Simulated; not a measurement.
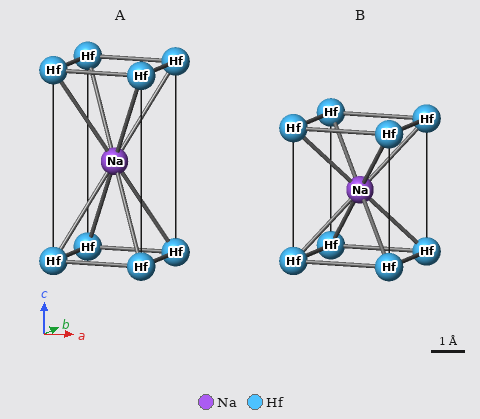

Two geometries of a crystal of NaHf (built on the CuAu (L1_0)_123 type) (coarse preliminary run), drawn at one scale. One is the start of a relaxation, the other its converged end. A ball-and-stick model of the cell of the calculation, seen slightly off an axis.

These are results of DFT PBE, scalar-relativistic, plane waves, PAW, not measurements. Set-up: plane-wave cutoff 420 eV; k-point mesh 6 × 6 × 4; occupations gaussian; smearing width 0.1 eV; no spin polarisation; cell and atoms relaxed; force threshold 0.04 eV/Å; at most 70 steps.

> Which of the two is the end point?

Structure A is the relaxed one. Case: CuAu (L1_0) type (P4/mmm, No. 123). No atom moves by more than 0.005 Å relative to the cell. The volume changes by +20.9 %, with a = b 3.180 → 2.918 Å (−8.3 %), c 4.168 → 5.987 Å (+43.6 %). Near-neighbour distances that change, for instance: Hf–Na 3.066 → 3.635 Å, Hf–Hf 3.180 → 2.918 Å, Na–Na 3.180 → 2.918 Å. The space group stays P4/mmm (No. 123). The energy falls by 377 meV per atom in 11 accepted moves (13 points after the start). All forces vanish by symmetry, so only the cell relaxes. Pressure: 8.02 GPa at the start and 0.10 GPa at the end. The SCF was repeated twice at an unchanged geometry on a basis and grid sized afresh for the cell, which shifted the energy by 42.8 meV per atom at most.

Limits of the set-up: the k-point mesh is coarse for a cell with partly filled bands.

Time and hardware: the PBE cell relaxation behind this (2 atoms in its input) took 15 s of wall time on one thread of Intel Xeon 6975P-C (Granite Rapids), with a peak memory of 0.38 GiB. Launch command: `dft run input.yaml --threads 1 --pin off --max-ram 2560MiB --backend cpu --events-out ev --progress --plain --runs-dir out`. The host was shared, so the time is rough. The program was a development build.
